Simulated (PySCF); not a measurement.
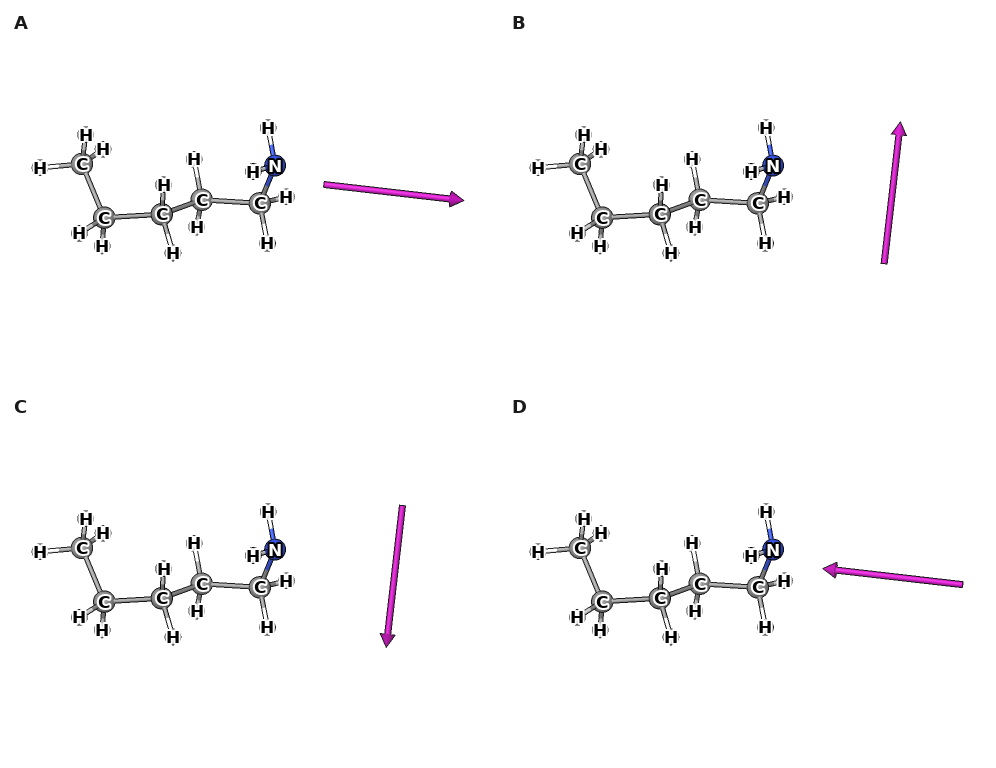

The same molecule four times, each with an arrow. The geometry was computed by an optimisation with GFN2-xTB. No frequency run is at hand to confirm it as a minimum. Method: PBE0/pcSseg-1, gas phase (PySCF 2.14.0).

> Which arrow points along the dipole moment, from the negative to the positive end?

D. The dipole moment is 1.42 D.

The PBE0/pcSseg-1 NMR shielding run behind this (19 atoms in its input) took 30 s (wall time) on one thread (processor not recorded).
